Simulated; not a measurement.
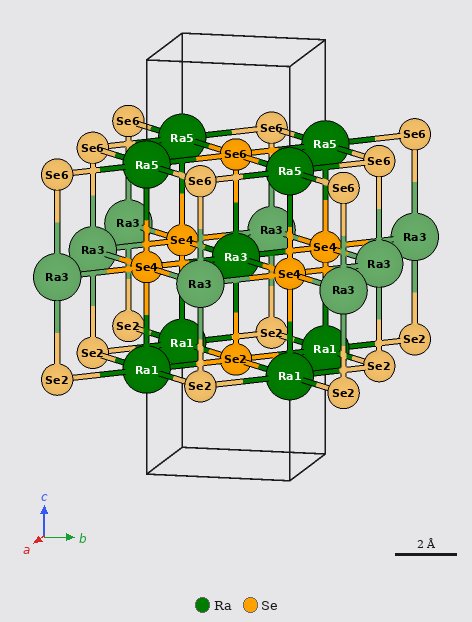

*The starting structure (ball-and-stick view of the cell of the calculation, with the vacuum cut short, seen slightly off an axis; neighbours outside the cell are drawn fainter; atoms are numbered from 1 in the order of the input).*

Near neighbours in the crystal (not all of them lie inside the picture): Ra has 5 Se at 3.43 Å; Se has 5 Ra at 3.43 Å; Ra has 6 Se at 3.43 Å; Se has 6 Ra at 3.43 Å.

Geometry relaxation, with input and output: RaSe (part 1 of 2)

- system: RaSe (slab, 6 atoms in the cell)
- method: DFT PBE, scalar-relativistic, plane waves, PAW, no spin polarisation

It belongs to a series of runs on one base structure; here: (1 0 0) slab, atoms relaxed. Figures and captions count atoms from 1; the log counts them from 0 in places.

### The input
```yaml
crystal:
  lattice:
    - [4.8492244527, 0.0, 0.0]
    - [0.0, 4.8492244527, 0.0]
    - [0.0, 0.0, 21.857838988]
  atoms:
    - { symbol: Ra, position: [0.0, 0.0, 0.3431263266] }
    - { symbol: Se, position: [0.5, 0.5, 0.3431263266] }
    - { symbol: Ra, position: [0.5, 0.5, 0.5] }
    - { symbol: Se, position: [0.0, 0.0, 0.5] }
    - { symbol: Ra, position: [0.0, 0.0, 0.6568736734] }
    - { symbol: Se, position: [0.5, 0.5, 0.6568736734] }
basis:
  ecutwfc: 600
  ecutrho_ratio: 5
kpoints:
  mp_grid: { grid: [6, 6, 1] }
hamiltonian:
  xc: pbe
scf:
  occupations: { method: gaussian, width: 0.05 }
output:
  forces: true
  eigenvalues: true
relax:
  adjacent_minimum: "off"
  f_tol: 0.02
  max_steps: 60
efield:
  axis: 3
  dipole_correction: true
  ramp_width: 0.04
```

Machine: 2 threads of Arm Neoverse V1, 24 GiB of memory available, shared host.

Launched with:
```bash
dft run input.yaml --threads 2 --pin off --max-ram 5632MiB --backend cpu --events-out ev --progress --plain --runs-dir out
```

### Log
```
Engine: dft, aarch64-unknown-linux-gnu
Pseudopotentials: kind: paw
Pseudopotential: Ra, paw, valence charge 20, recommended cutoff 540 eV (normal), Ra.paw
Pseudopotential: Se, paw, valence charge 16, recommended cutoff 420 eV (normal), Se.paw
Functional definition: PBE
  parameter kappa = 0.804
  parameter beta = 0.06672455060314922
  exchange = pbe_x(kappa = kappa, mu = beta*pi^2/3)
  correlation = pbe_c(beta = beta)
Crystal: 6 atoms, lattice volume = 513.987 Å³
Basis set: ecut = 600 eV, 17195 PW (Γ), exchange–correlation on 90×90×400 points (8 copies of the dense FFT grid, shifted against one another)
Bands: 65, of which v1, the nominal top of the filled ones, is band 54 counted from 1 (53 counted from 0)
Symmetry: 8 space group operations
k-points: 10 of 36
Non-local potential: Ra, projectors of the file, l = 0: 3, l = 1: 3, l = 2: 3, l = 3: 3
Non-local potential: Se, projectors of the file, l = 0: 2, l = 1: 2, l = 2: 3, l = 3: 1
PAW form: soft (Blöchl's): semilocal exchange-correlation on the pseudo side does not see the compensation charge
PAW one-centre angular grid: Ra, 590 points (default); XC on 64 Gauss nodes
PAW one-centre angular grid: Se, 590 points (default); XC on 64 Gauss nodes
Initial density: superposition of atomic densities (neutral atoms: chi_scale 0, normalization atom)
Initial wavefunctions: pseudopotential atomic-orbital guess
Functional: x = pbe(κ = 0.804, μ = 0.2195149727645171), c = pbe(β = 0.06672455060314922)
SCF iter   1: F=—  HF=-62494.818811 eV  |F-HF|=—  |Δ(HF+E_count)|=         —  Δρ=2.14e-2  dr2=7.54e0  ethr=3.10e-3  p=0.000 e·Å  D=3.38e-14 V/Å  ΔV_dip=-0.00 eV  dr2_dipole=1.53e-8  V_vac-E_F(+/−)=6.27/6.27 eV  ⟨swp⟩=13.5  Hψ=3377  notcnv=0
efield: sawtooth ramp at fractional position 0.9800 (placed from the atoms, in the widest stretch of the axis that holds none; the zero of the levels goes with the place), width 0.0400; the density the first Hamiltonian is built on has a dipole p = 0.000 e·Å; the dipole correction subtracts the counter field D = 3.38e-14 V/Å, which shifts the + side's vacuum level by -0.00 eV against the − side's; the planar-averaged density in the ramp window peaks in size at 3.4e-7 e/Å³
preconditioner: auto → Resta (q_TF=auto, 2.104 Å⁻¹)  ε∞=1.9  [insulator: Δε(μ)=3.085 eV  Ē_g=11.232 eV  σ=0.050 eV  W_gap=1.00  n_scr=86 (ndim 8)  ℏωp=10.6 eV  f_vac=0.484  D(μ)=0.00/eV (n_scr^D=0)  ε∞_Penn≈1.9  vacuum switching on, ρ_ref=9.1e-3 e/Å³]
SCF iter   2: F=—  HF=-62492.626228 eV  |F-HF|=—  |Δ(HF+E_count)|=    2.19e0  Δρ=7.90e-3  dr2=5.39e-1  ethr=3.10e-3  p=-0.000 e·Å  D=-2.98e-5 V/Å  ΔV_dip=0.00 eV  dr2_dipole=5.89e-8  V_vac-E_F(+/−)=4.07/4.07 eV  ⟨swp⟩=3.9  Hψ=1117  notcnv=0  defer=42
SCF iter   3: F=—  HF=-62492.573619 eV  |F-HF|=—  |Δ(HF+E_count)|=   5.26e-2  Δρ=3.74e-3  dr2=1.11e-1  ethr=4.99e-4  p=0.000 e·Å  D=4.11e-5 V/Å  ΔV_dip=-0.00 eV  dr2_dipole=6.96e-8  V_vac-E_F(+/−)=3.47/3.47 eV  ⟨swp⟩=4.1  Hψ=1128  notcnv=0  defer=42
SCF iter   4: F=—  HF=-62492.601591 eV  |F-HF|=—  |Δ(HF+E_count)|=   2.80e-2  Δρ=1.12e-3  dr2=7.71e-3  ethr=1.02e-4  p=-0.000 e·Å  D=-6.80e-5 V/Å  ΔV_dip=0.00 eV  dr2_dipole=2.12e-7  V_vac-E_F(+/−)=3.06/3.06 eV  ⟨swp⟩=4.2  Hψ=842  notcnv=0  defer=42
SCF iter   5: F=—  HF=-62492.607160 eV  |F-HF|=—  |Δ(HF+E_count)|=   5.57e-3  Δρ=2.12e-4  dr2=2.71e-4  ethr=7.14e-6  p=0.000 e·Å  D=9.46e-5 V/Å  ΔV_dip=-0.00 eV  dr2_dipole=4.02e-7  V_vac-E_F(+/−)=2.98/2.98 eV  ⟨swp⟩=2.2  Hψ=1150  notcnv=0  defer=42
SCF iter   6: F=—  HF=-62492.607548 eV  |F-HF|=—  |Δ(HF+E_count)|=   3.88e-4  Δρ=8.71e-5  dr2=5.34e-5  ethr=2.51e-7  p=-0.000 e·Å  D=-1.42e-4 V/Å  ΔV_dip=0.00 eV  dr2_dipole=9.02e-7  V_vac-E_F(+/−)=2.98/2.98 eV  ⟨swp⟩=2.0  Hψ=998  notcnv=0  defer=42
iter 7 did not close the SCF: its close was put off until two iterations running show no level that it waits for move by more than its bar (scf_convergence_deferred on its scf_iter line)
SCF iter   7: F=-62492.607587 eV  HF=-62492.607588 eV  |F-HF|=7.57e-7  |Δ(HF+E_count)|=   3.99e-5  Δρ=2.57e-5  dr2=6.39e-6  ethr=9.26e-9  p=0.000 e·Å  D=1.20e-4 V/Å  ΔV_dip=-0.00 eV  dr2_dipole=6.53e-7  V_vac-E_F(+/−)=2.98/2.98 eV  ⟨swp⟩=15.9  Hψ=4325  notcnv=0
SCF iter   8: F=-62492.607591 eV  HF=-62492.607591 eV  |F-HF|=6.65e-7  |Δ(HF+E_count)|=   3.24e-6  Δρ=9.36e-6  dr2=1.42e-6  ethr=5.92e-9  p=-0.000 e·Å  D=-9.17e-5 V/Å  ΔV_dip=0.00 eV  dr2_dipole=3.82e-7  V_vac-E_F(+/−)=2.98/2.98 eV  ⟨swp⟩=6.4  Hψ=2634  notcnv=0
SCF 1 converged in 8 iterations: F = -62492.607591 eV  dr2 = 1.42e-6
  greatest PAW one-centre occupation: 1.000 electrons in one spin orbital (limit 2), on the Se atom at site 1 (counted from 0), in its partial waves of l = 2
relax step   1: F+E_penalty+E_count = -62492.60759077 eV  Δ(F+E_penalty+E_count) = +0.000e0 eV  max|allowed force component| = 1.750e-1 eV/Å  Δτ_max = 0.0000 Å  (8 SCF iters, dr2 threshold 1.00e-5 eV, accepted)
Initial density: handed on by an earlier stage of this run
Initial wavefunctions: those handed on with the density
iter 1 solved again at ethr=1.08e-5 eV; its pass at ethr=3.10e-3 eV (dr2=1.17e-2 eV) is discarded
SCF iter   1: F=—  HF=-62492.614231 eV  |F-HF|=—  |Δ(HF+E_count)|=         —  Δρ=1.52e-3  dr2=1.23e-2  ethr=1.08e-5  p=-0.000 e·Å  D=-9.17e-5 V/Å  ΔV_dip=0.00 eV  dr2_dipole=1.31e-6  V_vac-E_F(+/−)=2.98/2.97 eV  ⟨swp⟩=2.8  Hψ=2375  notcnv=0  defer=42
efield: sawtooth ramp at fractional position 0.9800 (handed on by an earlier solve), width 0.0400; the density the first Hamiltonian is built on has a dipole p = -0.000 e·Å; the dipole correction subtracts the counter field D = -9.17e-5 V/Å, which shifts the + side's vacuum level by +0.00 eV against the − side's; the planar-averaged density in the ramp window peaks in size at 1.3e-6 e/Å³
preconditioner: auto → Resta (q_TF=auto, 2.104 Å⁻¹)  ε∞=2.0  [insulator: Δε(μ)=2.197 eV  Ē_g=10.690 eV  σ=0.050 eV  W_gap=1.00  n_scr=86 (ndim 8)  ℏωp=10.6 eV  f_vac=0.524  D(μ)=0.00/eV (n_scr^D=0)  ε∞_Penn≈2.0  vacuum switching on, ρ_ref=8.3e-3 e/Å³]
SCF iter   2: F=—  HF=-62492.617257 eV  |F-HF|=—  |Δ(HF+E_count)|=   3.03e-3  Δρ=8.02e-4  dr2=3.33e-3  ethr=1.08e-5  p=0.000 e·Å  D=1.61e-4 V/Å  ΔV_dip=-0.00 eV  dr2_dipole=2.57e-7  V_vac-E_F(+/−)=3.02/3.02 eV  ⟨swp⟩=2.8  Hψ=785  notcnv=0  defer=42
SCF iter   3: F=—  HF=-62492.619180 eV  |F-HF|=—  |Δ(HF+E_count)|=   1.92e-3  Δρ=2.00e-4  dr2=7.30e-4  ethr=3.08e-6  p=-0.001 e·Å  D=-2.07e-4 V/Å  ΔV_dip=0.00 eV  dr2_dipole=4.18e-6  V_vac-E_F(+/−)=3.13/3.12 eV  ⟨swp⟩=3.0  Hψ=916  notcnv=0  defer=42
SCF iter   4: F=—  HF=-62492.618970 eV  |F-HF|=—  |Δ(HF+E_count)|=   2.10e-4  Δρ=5.51e-5  dr2=2.43e-5  ethr=6.76e-7  p=0.001 e·Å  D=2.29e-4 V/Å  ΔV_dip=-0.01 eV  dr2_dipole=8.40e-7  V_vac-E_F(+/−)=3.12/3.12 eV  ⟨swp⟩=2.0  Hψ=833  notcnv=0  defer=42
SCF iter   5: F=—  HF=-62492.618974 eV  |F-HF|=—  |Δ(HF+E_count)|=   4.01e-6  Δρ=2.03e-5  dr2=4.15e-6  ethr=2.25e-8  p=-0.000 e·Å  D=-3.61e-5 V/Å  ΔV_dip=0.00 eV  dr2_dipole=7.73e-7  V_vac-E_F(+/−)=3.12/3.12 eV  ⟨swp⟩=2.0  Hψ=818  notcnv=0  defer=42
SCF iter   6: F=-62492.618975 eV  HF=-62492.618976 eV  |F-HF|=7.11e-7  |Δ(HF+E_count)|=   1.37e-6  Δρ=7.10e-6  dr2=8.43e-7  ethr=1.77e-9  p=0.001 e·Å  D=1.88e-4 V/Å  ΔV_dip=-0.00 eV  dr2_dipole=4.05e-7  V_vac-E_F(+/−)=3.12/3.13 eV  ⟨swp⟩=13.7  Hψ=3122  notcnv=0
SCF 2 converged in 6 iterations: F = -62492.618975 eV  dr2 = 8.43e-7
  greatest PAW one-centre occupation: 1.000 electrons in one spin orbital (limit 2), on the Se atom at site 5 (counted from 0), in its partial waves of l = 2
relax step   2: F+E_penalty+E_count = -62492.61897502 eV  Δ(F+E_penalty+E_count) = -1.138e-2 eV  max|allowed force component| = 7.479e-2 eV/Å  Δτ_max = 0.0880 Å  (6 SCF iters, dr2 threshold 1.91e-6 eV, accepted)
SCF iter   1: F=—  HF=-62492.621600 eV  |F-HF|=—  |Δ(HF+E_count)|=         —  Δρ=3.10e-4  dr2=2.58e-3  ethr=5.50e-6  p=0.001 e·Å  D=1.88e-4 V/Å  ΔV_dip=-0.00 eV  dr2_dipole=1.98e-6  V_vac-E_F(+/−)=3.12/3.12 eV  ⟨swp⟩=4.1  Hψ=1698  notcnv=0  defer=50
efield: sawtooth ramp at fractional position 0.9800 (handed on by an earlier solve), width 0.0400; the density the first Hamiltonian is built on has a dipole p = 0.001 e·Å; the dipole correction subtracts the counter field D = 1.88e-4 V/Å, which shifts the + side's vacuum level by -0.00 eV against the − side's; the planar-averaged density in the ramp window peaks in size at 1.7e-6 e/Å³
preconditioner: auto → Resta (q_TF=auto, 2.104 Å⁻¹)  ε∞=2.0  [insulator: Δε(μ)=2.183 eV  Ē_g=10.666 eV  σ=0.050 eV  W_gap=1.00  n_scr=86 (ndim 8)  ℏωp=10.6 eV  f_vac=0.522  D(μ)=0.00/eV (n_scr^D=0)  ε∞_Penn≈2.0  vacuum switching on, ρ_ref=8.3e-3 e/Å³]
SCF iter   2: F=—  HF=-62492.621096 eV  |F-HF|=—  |Δ(HF+E_count)|=   5.04e-4  Δρ=1.96e-4  dr2=2.32e-4  ethr=2.39e-6  p=-0.000 e·Å  D=-1.23e-4 V/Å  ΔV_dip=0.00 eV  dr2_dipole=3.97e-7  V_vac-E_F(+/−)=3.07/3.07 eV  ⟨swp⟩=2.2  Hψ=857  notcnv=0  defer=46
SCF iter   3: F=—  HF=-62492.621074 eV  |F-HF|=—  |Δ(HF+E_count)|=   2.17e-5  Δρ=9.18e-5  dr2=4.94e-5  ethr=2.15e-7  p=0.000 e·Å  D=1.26e-5 V/Å  ΔV_dip=-0.00 eV  dr2_dipole=9.93e-8  V_vac-E_F(+/−)=3.06/3.06 eV  ⟨swp⟩=2.0  Hψ=806  notcnv=0  defer=46
SCF iter   4: F=—  HF=-62492.620953 eV  |F-HF|=—  |Δ(HF+E_count)|=   1.21e-4  Δρ=1.91e-5  dr2=2.41e-6  ethr=4.57e-8  p=-0.000 e·Å  D=-1.07e-4 V/Å  ΔV_dip=0.00 eV  dr2_dipole=2.29e-7  V_vac-E_F(+/−)=3.05/3.05 eV  ⟨swp⟩=2.0  Hψ=795  notcnv=0  defer=46
SCF iter   5: F=—  HF=-62492.620954 eV  |F-HF|=—  |Δ(HF+E_count)|=   7.37e-7  Δρ=6.70e-6  dr2=5.68e-7  ethr=2.23e-9  p=0.000 e·Å  D=3.11e-5 V/Å  ΔV_dip=-0.00 eV  dr2_dipole=2.19e-7  V_vac-E_F(+/−)=3.05/3.05 eV  ⟨swp⟩=2.0  Hψ=994  notcnv=0  defer=46
SCF iter   6: F=-62492.620954 eV  HF=-62492.620954 eV  |F-HF|=3.03e-8  |Δ(HF+E_count)|=   2.34e-9  Δρ=2.56e-6  dr2=7.21e-8  ethr=9.26e-11  p=-0.000 e·Å  D=-6.11e-5 V/Å  ΔV_dip=0.00 eV  dr2_dipole=2.48e-8  V_vac-E_F(+/−)=3.05/3.05 eV  ⟨swp⟩=11.5  Hψ=3214  notcnv=0
SCF 3 converged in 6 iterations: F = -62492.620954 eV  dr2 = 7.21e-8
relax step   3: F+E_penalty+E_count = -62492.62095420 eV  Δ(F+E_penalty+E_count) = -1.979e-3 eV  max|allowed force component| = 6.109e-3 eV/Å  Δτ_max = 0.0167 Å  (6 SCF iters, accepted)
```

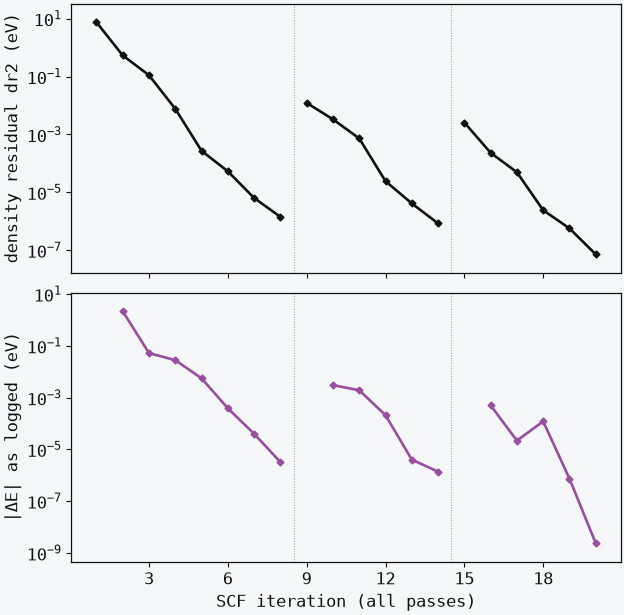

*Convergence of the self-consistent field: density residual dr2 and size of the energy change against the SCF iteration. The dotted lines part the SCF passes of the relaxation: geometry steps, rejected trials and re-solves on a re-selected basis.*

The passes take 8, 6 and 6 iterations.

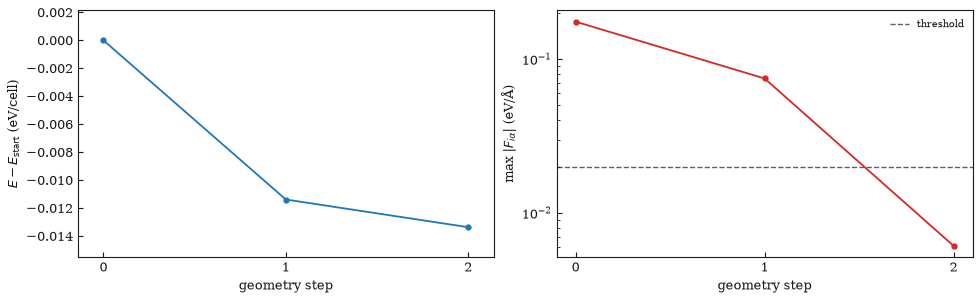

*Progress of the relaxation, step by step (the first geometry is step 0 here and step 1 in the log).*

Time and hardware: the PBE relaxation behind this (6 atoms in its input) took 1.8 min on 2 threads of Arm Neoverse V1. The machine was shared with other jobs. The program was a development build.
